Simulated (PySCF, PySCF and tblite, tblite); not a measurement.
# 4-(methylthio)benzyl alcohol (C₈H₁₀OS): a path driven as rotation about a bond, and NMR exchange

How fast is rotation about a bond in 4-(methylthio)benzyl alcohol (C₈H₁₀OS) (`CSc1ccc(CO)cc1`), and when do the exchanging lines merge?

Computed with tblite 0.8.0 (tight binding) and PySCF 2.14.0 (DFT, with response routines of our own); each step states its level. Atoms count from 0 throughout.

### Step 1. The starting structure

20 atoms, charge 0, multiplicity 1; geometry from: force field or distance geometry start.

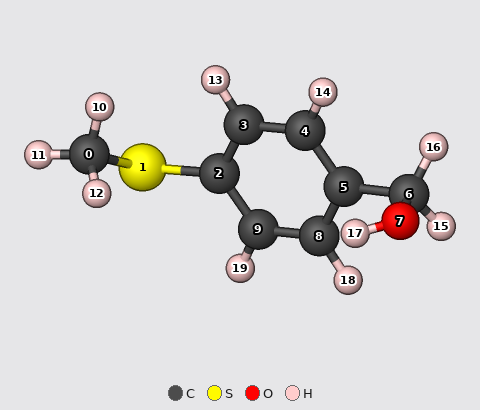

The starting geometry (carbon dark grey, sulfur yellow, oxygen red, hydrogen pink), atoms numbered.

### Step 2. GFN2-xTB relaxation, start minimum

Job settings and geometry (Å):

```
{"job": {"xc": "GFN2-xTB", "basis": "xTB", "kind": "relax"}, "charge": 0, "multiplicity": 1}
C      3.624800    -0.203900     0.579600
S      2.880900    -0.469600    -1.065600
C      1.165500    -0.299700    -0.654600
C      0.539400    -1.078500     0.307700
C     -0.821800    -0.932400     0.603600
C     -1.594000     0.005000    -0.110000
C     -3.046300     0.193800     0.212600
O     -3.201400     1.093700     1.309900
C     -0.964400     0.791600    -1.082700
C      0.387200     0.636500    -1.358000
H      3.358600    -1.017500     1.261500
H      4.700800    -0.166900     0.484300
H      3.268200     0.749800     1.010900
H      1.110200    -1.838900     0.857000
H     -1.283700    -1.541400     1.366100
H     -3.593400     0.591400    -0.633900
H     -3.509900    -0.762500     0.482400
H     -2.337800     1.465100     1.508600
H     -1.542500     1.539100    -1.632100
H      0.854600     1.255900    -2.126600
```

Launch:

```console
OMP_NUM_THREADS=1 python ens_run.py task.json out
```

One launch serves the whole session.

Output:

```text
step      E/eV     max force
  0    -802.93591    1.075
  1    -802.98167    0.440
  2    -802.99465    0.291
  3    -803.00160    0.211
  4    -803.00555    0.140
  5    -803.00795    0.099
  6    -803.00949    0.109
  7    -803.01126    0.101
  8    -803.01283    0.093
  9    -803.01395    0.065
 10    -803.01481    0.074
 11    -803.01579    0.085
 12    -803.01698    0.086
 13    -803.01840    0.093
 14    -803.02020    0.123
 15    -803.02307    0.245
 16    -803.02755    0.379
 17    -803.03401    0.405
 18    -803.04052    0.511
 19    -803.04006    0.749
 20    -803.05191    0.149
 21    -803.05495    0.154
 22    -803.06019    0.269
 23    -803.06305    0.136
 24    -803.06546    0.160
 25    -803.06673    0.081
 26    -803.06752    0.069
 27    -803.06838    0.082
 28    -803.06912    0.069
 29    -803.06986    0.056
 30    -803.07057    0.066
 31    -803.07113    0.078
 32    -803.07157    0.077
 33    -803.07197    0.058
 34    -803.07238    0.041
 35    -803.07278    0.054
 36    -803.07317    0.057
 37    -803.07355    0.064
 38    -803.07393    0.042
 39    -803.07432    0.044
 40    -803.07478    0.066
 41    -803.07525    0.062
 42    -803.07560    0.048
 43    -803.07580    0.036
 44    -803.07595    0.035
 45    -803.07611    0.032
 46    -803.07635    0.033
 47    -803.07663    0.042
 48    -803.07701    0.048
 49    -803.07755    0.056
 50    -803.07838    0.058
 51    -803.07956    0.076
 52    -803.08109    0.112
 53    -803.08291    0.126
 54    -803.08476    0.100
 55    -803.08639    0.097
 56    -803.08808    0.117
 57    -803.08999    0.117
 58    -803.09169    0.135
 59    -803.09366    0.115
 60    -803.09490    0.127
 61    -803.09571    0.084
 62    -803.09721    0.099
 63    -803.09868    0.118
 64    -803.10068    0.168
 65    -803.10317    0.154
 66    -803.10704    0.097
 67    -803.10843    0.087
 68    -803.11018    0.099
 69    -803.11149    0.095
 70    -803.11333    0.102
 71    -803.11524    0.132
 72    -803.11675    0.117
 73    -803.11827    0.084
 74    -803.11929    0.059
 75    -803.12012    0.049
 76    -803.12066    0.060
 77    -803.12145    0.057
 78    -803.12222    0.051
 79    -803.12290    0.046
 80    -803.12330    0.044
 81    -803.12358    0.042
 82    -803.12388    0.038
 83    -803.12427    0.044
 84    -803.12469    0.056
 85    -803.12507    0.050
 86    -803.12540    0.037
 87    -803.12573    0.042
 88    -803.12613    0.045
 89    -803.12667    0.072
 90    -803.12729    0.075
 91    -803.12783    0.072
 92    -803.12823    0.051
 93    -803.12851    0.041
 94    -803.12874    0.039
 95    -803.12906    0.036
 96    -803.12941    0.039
 97    -803.12972    0.041
 98    -803.12998    0.033
 99    -803.13022    0.034
100    -803.13049    0.038
101    -803.13075    0.038
102    -803.13097    0.040
103    -803.13120    0.045
104    -803.13148    0.056
105    -803.13186    0.077
106    -803.13230    0.081
107    -803.13269    0.054
108    -803.13298    0.039
109    -803.13321    0.037
110    -803.13337    0.051
111    -803.13350    0.041
112    -803.13361    0.020
113    -803.13370    0.022
114    -803.13379    0.036
115    -803.13397    0.042
116    -803.13417    0.032
117    -803.13442    0.038
118    -803.13473    0.038
119    -803.13513    0.051
120    -803.13568    0.069
121    -803.13640    0.070
122    -803.13718    0.061
123    -803.13778    0.051
124    -803.13808    0.067
125    -803.13831    0.052
126    -803.13860    0.036
127    -803.13889    0.032
128    -803.13910    0.035
129    -803.13932    0.032
130    -803.13952    0.031
131    -803.13974    0.030
132    -803.13996    0.045
133    -803.14015    0.035
134    -803.14030    0.034
135    -803.14045    0.031
136    -803.14057    0.027
137    -803.14070    0.040
138    -803.14082    0.027
139    -803.14093    0.017
140    -803.14098    0.014
141    -803.14104    0.014
142    -803.14108    0.013
143    -803.14112    0.013
144    -803.14115    0.013
145    -803.14119    0.012
146    -803.14123    0.013
147    -803.14126    0.013
148    -803.14130    0.013
149    -803.14134    0.015
150    -803.14139    0.017
151    -803.14143    0.014
152    -803.14148    0.016
153    -803.14153    0.013
154    -803.14157    0.017
155    -803.14160    0.014
156    -803.14162    0.010
157    -803.14164    0.010
158    -803.14167    0.013
159    -803.14170    0.016
160    -803.14173    0.019
161    -803.14175    0.017
162    -803.14178    0.014
163    -803.14181    0.015
164    -803.14184    0.018
165    -803.14190    0.020
166    -803.14196    0.017
167    -803.14202    0.020
168    -803.14208    0.019
169    -803.14215    0.021
170    -803.14224    0.027
171    -803.14237    0.027
172    -803.14251    0.033
173    -803.14267    0.037
174    -803.14287    0.033
175    -803.14314    0.031
176    -803.14343    0.042
177    -803.14360    0.063
178    -803.14380    0.068
179    -803.14401    0.041
180    -803.14417    0.023
181    -803.14443    0.037
182    -803.14460    0.049
183    -803.14481    0.048
184    -803.14503    0.032
185    -803.14519    0.029
186    -803.14526    0.027
187    -803.14533    0.024
188    -803.14538    0.029
189    -803.14545    0.033
190    -803.14552    0.019
191    -803.14555    0.011
192    -803.14558    0.011
193    -803.14561    0.010
194    -803.14563    0.009
195    -803.14565    0.011
196    -803.14566    0.010
197    -803.14567    0.005
198    -803.14568    0.005
199    -803.14568    0.005
200    -803.14569    0.003
201    -803.14569    0.004
202    -803.14569    0.002
```

The energy fell by 0.210 eV, and the atoms moved 0.67 Å (root mean square).

### Step 3. Relaxed scan, rotation

Job settings and geometry (Å):

```
{"job": {"xc": "GFN2-xTB", "basis": "xTB", "coordinate": [["t", [3, 2, 1, 0], 0.5], ["t", [9, 2, 1, 0], 0.5]], "kind": "drive"}, "charge": 0, "multiplicity": 1}
C      3.705358    -0.646912     0.521985
S      2.924892     0.141754    -0.914941
C      1.198508     0.107059    -0.538596
C      0.665872    -0.391641     0.640825
C     -0.703583    -0.371398     0.837421
C     -1.559319     0.145803    -0.123968
C     -3.050486     0.155500     0.105884
O     -3.415892     0.254085     1.462094
C     -1.016678     0.646527    -1.302650
C      0.345776     0.625415    -1.511080
H      3.338917    -1.663389     0.631749
H      4.768969    -0.660048     0.304880
H      3.519919    -0.059951     1.416908
H      1.298724    -0.799417     1.412563
H     -1.117700    -0.766529     1.753834
H     -3.508274     0.967786    -0.478824
H     -3.481725    -0.790849    -0.239215
H     -3.018701     1.051310     1.830235
H     -1.668104     1.053066    -2.062736
H      0.768379     1.012508    -2.425755
```

Output:

```text
point  coordinate     E/eV
  0    -73.200     -803.13957
  1    -58.300     -803.12617
  2    -43.400     -803.09948
  3    -28.300     -803.07976
  4    -13.200     -803.06227
  5      1.900     -803.05692
  6     17.000     -803.06444
  7     31.900     -803.07127
  8     47.100     -803.09854
  9     62.000     -803.12674
 10     76.900     -803.13538
 11     91.900     -803.13662
```

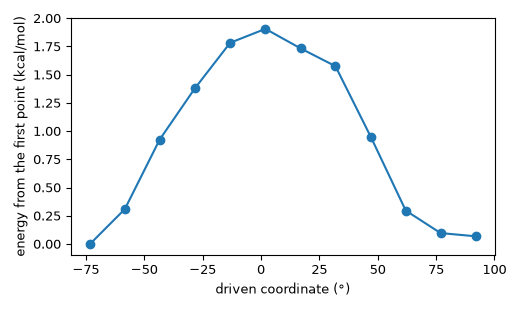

Energy along the scan.

### Step 4. Nudged elastic band, leg 1

Changed since step 3:

```diff
@@ -1,2 +1,2 @@
-{"job": {"xc": "GFN2-xTB", "basis": "xTB", "coordinate": [["t", [3, 2, 1, 0], 0.5], ["t", [9, 2, 1, 0], 0.5]], "kind": "drive"}, "charge": 0, "multiplicity": 1}
+{"job": {"xc": "GFN2-xTB", "basis": "xTB", "kind": "neb"}, "charge": 0, "multiplicity": 1}
 C      3.705358    -0.646912     0.521985
```

Output:

```text
image   E - E0 / eV
  0       0.0000
  1       0.0309
  2       0.0791
  3       0.0848
  4       0.0648
  5       0.0160
  6       0.0025
```

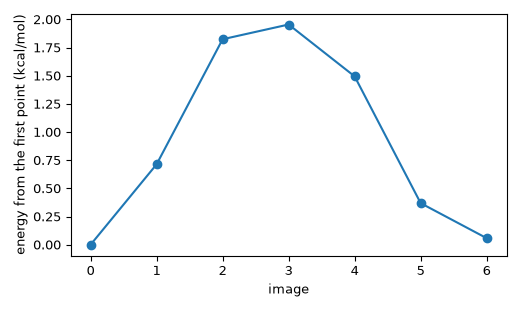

Energy along the band.

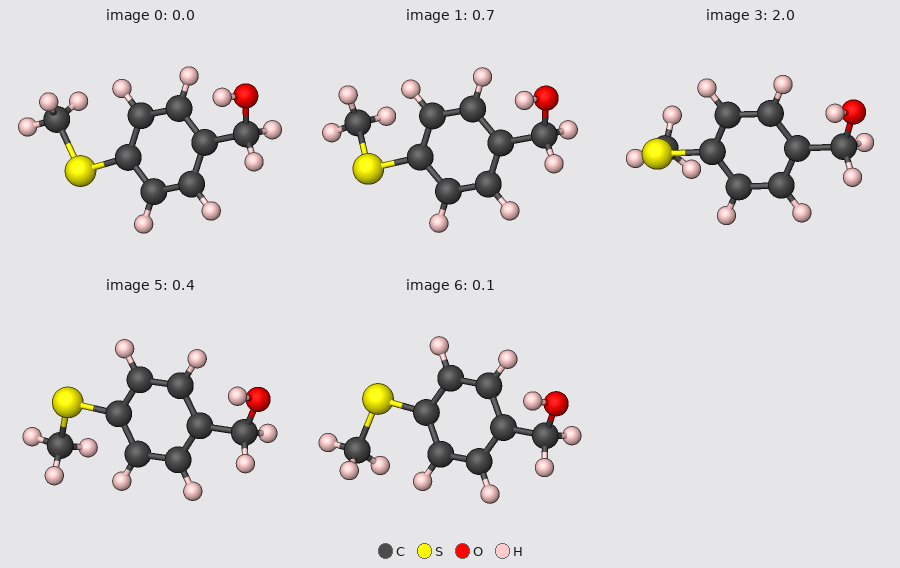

Images along the band, with energies in kcal/mol.

### Step 5. Saddle search, leg 1

Job settings and geometry (Å):

```
{"job": {"xc": "GFN2-xTB", "basis": "xTB", "kind": "saddle"}, "charge": 0, "multiplicity": 1}
C      3.578127    -0.921429    -0.315082
S      3.035346     0.749941     0.168643
C      1.266307     0.503875     0.084970
C      0.531057     0.406013     1.252887
C     -0.837127     0.214290     1.186626
C     -1.483852     0.142988    -0.039199
C     -2.978480    -0.059250    -0.109291
O     -3.644856     0.131460     1.112479
C     -0.735851     0.257991    -1.206444
C      0.633367     0.431373    -1.147302
H      2.994927    -1.259023    -1.165758
H      4.626822    -0.844119    -0.582096
H      3.455185    -1.599498     0.524932
H      1.029334     0.478553     2.207254
H     -1.408403     0.104353     2.096413
H     -3.399154     0.598506    -0.886436
H     -3.192833    -1.094278    -0.397620
H     -3.452020     1.019249     1.435165
H     -1.231165     0.217600    -2.166007
H      1.213270     0.521404    -2.054133
```

Output:

```text
step      E/eV     max force
  0    -803.06093   0.0282
  1    -803.06478   0.1069
  2    -803.06367   0.0360
  3    -803.06491   0.0181
  4    -803.06609   0.0671
  5    -803.06569   0.0173
  6    -803.06634   0.0148
  7    -803.06694   0.0340
  8    -803.06723   0.0387
  9    -803.06711   0.1026
 10    -803.06747   0.0290
 11    -803.06759   0.0137
 12    -803.06756   0.0221
 13    -803.06731   0.0132
 14    -803.06685   0.0377
 15    -803.06716   0.0075
 16    -803.06696   0.0051
 17    -803.06677   0.0162
 18    -803.06674   0.0132
 19    -803.06674   0.0010
lowest wavenumbers (cm-1): -42.4 46.7 81.0 128.7 151.0 187.0
```

Point group C1; 1 imaginary mode, 42i cm⁻¹, carried by C0, S1. Steps downhill from it reached both ends.

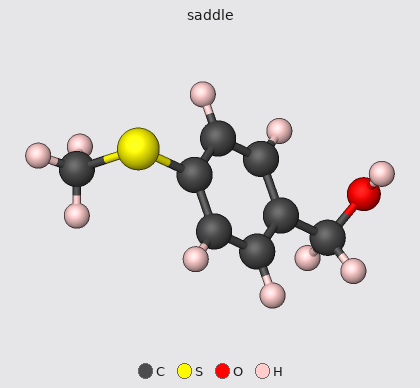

The saddle point.

### Step 6. Shieldings, start: PBE0/pcSseg-1 in dimethylsulfoxide

Job settings and geometry (Å):

```
{"job": {"kind": "nmr", "xc": "PBE0", "basis": "pcSseg-1", "solvent": "dimethylsulfoxide", "pop": false}, "charge": 0, "multiplicity": 1}
C      3.705358    -0.646912     0.521985
S      2.924892     0.141754    -0.914941
C      1.198508     0.107059    -0.538596
C      0.665872    -0.391641     0.640825
C     -0.703583    -0.371398     0.837421
C     -1.559319     0.145803    -0.123968
C     -3.050486     0.155500     0.105884
O     -3.415892     0.254085     1.462094
C     -1.016678     0.646527    -1.302650
C      0.345776     0.625415    -1.511080
H      3.338917    -1.663389     0.631749
H      4.768969    -0.660048     0.304880
H      3.519919    -0.059951     1.416908
H      1.298724    -0.799417     1.412563
H     -1.117700    -0.766529     1.753834
H     -3.508274     0.967786    -0.478824
H     -3.481725    -0.790849    -0.239215
H     -3.018701     1.051310     1.830235
H     -1.668104     1.053066    -2.062736
H      0.768379     1.012508    -2.425755
```

Output:

```text
coarse grid: 17600 points
cycle   1  E = -783.4830463035  dE =  1.614e+00  |g| = 6.303e-01  |ddm| = 4.443e+00
cycle   2  E = -783.4459142530  dE =  3.713e-02  |g| = 8.015e-01  |ddm| = 1.454e+00
cycle   3  E = -783.5618144014  dE = -1.159e-01  |g| = 7.492e-02  |ddm| = 8.839e-01
cycle   4  E = -783.5628509880  dE = -1.037e-03  |g| = 2.649e-02  |ddm| = 9.927e-02
cycle   5  E = -783.5630157739  dE = -1.648e-04  |g| = 7.193e-03  |ddm| = 3.732e-02
cycle   6  E = -783.5630278634  dE = -1.209e-05  |g| = 2.247e-03  |ddm| = 1.049e-02
cycle   7  E = -783.5630289386  dE = -1.075e-06  |g| = 6.455e-04  |ddm| = 2.642e-03
final grid: 166344 points
cycle   8  E = -783.6355820533  dE = -4.724e-05  |g| = 1.134e-02  |ddm| = 6.324e-02
cycle   9  E = -783.6355672915  dE =  1.476e-05  |g| = 1.419e-02  |ddm| = 2.504e-02
cycle  10  E = -783.6356123981  dE = -4.511e-05  |g| = 1.158e-03  |ddm| = 1.414e-02
cycle  11  E = -783.6356126524  dE = -2.543e-07  |g| = 2.301e-04  |ddm| = 1.219e-03
cycle  12  E = -783.6356126624  dE = -9.980e-09  |g| = 7.934e-05  |ddm| = 2.969e-04
cycle  13  E = -783.6356126638  dE = -1.393e-09  |g| = 2.324e-05  |ddm| = 1.021e-04
cycle  14  E = -783.6356126639  dE = -1.262e-10  |g| = 8.029e-06  |ddm| = 2.902e-05
converged SCF energy = -783.6356126639

GIAO shielding tensors (ppm)
atom      isotropic    diamagn.    paramagn.     s11        s22        s33       span
  0 C      169.059     251.898     -82.840    159.474    163.652    184.049     24.575
  1 S      503.176    1056.655    -553.479    363.430    403.358    742.739    379.309
  2 C       41.288     263.289    -222.001    -46.052     17.203    152.713    198.765
  3 C       60.228     253.263    -193.034    -45.106     44.783    181.007    226.113
  4 C       54.856     252.654    -197.798    -54.428     36.418    182.578    237.007
  5 C       41.845     264.489    -222.644    -49.092      6.603    168.023    217.114
  6 C      117.503     238.123    -120.620     89.497    111.378    151.635     62.138
  7 O      304.251     391.105     -86.854    258.775    305.404    348.575     89.800
  8 C       55.506     251.541    -196.035    -46.871     42.554    170.834    217.704
  9 C       56.627     251.340    -194.713    -45.271     48.205    166.948    212.218
 10 H       29.051      30.688      -1.637     24.386     26.528     36.240     11.854
 11 H       29.197      26.709       2.488     23.702     26.362     37.526     13.824
 12 H       28.993      30.712      -1.719     24.269     26.463     36.247     11.978
 13 H       24.263      35.488     -11.225     18.971     23.115     30.701     11.730
 14 H       23.573      33.607     -10.034     19.154     22.300     29.264     10.109
 15 H       26.614      27.901      -1.287     20.571     27.647     31.623     11.052
 16 H       26.605      26.569       0.036     22.405     26.890     30.520      8.115
 17 H       30.386      32.088      -1.702     22.822     27.588     40.750     17.929
 18 H       24.162      32.530      -8.368     20.256     24.360     27.870      7.614
 19 H       24.127      32.027      -7.900     19.440     23.586     29.355      9.915
```

Wall time 49 s (1 thread of Arm Neoverse V1, shared host); peak memory 1.2 GiB.

This run: HOMO -6.11 eV, LUMO -0.36 eV; dipole 1.39 D.

(Continued in part 2 of 3.)
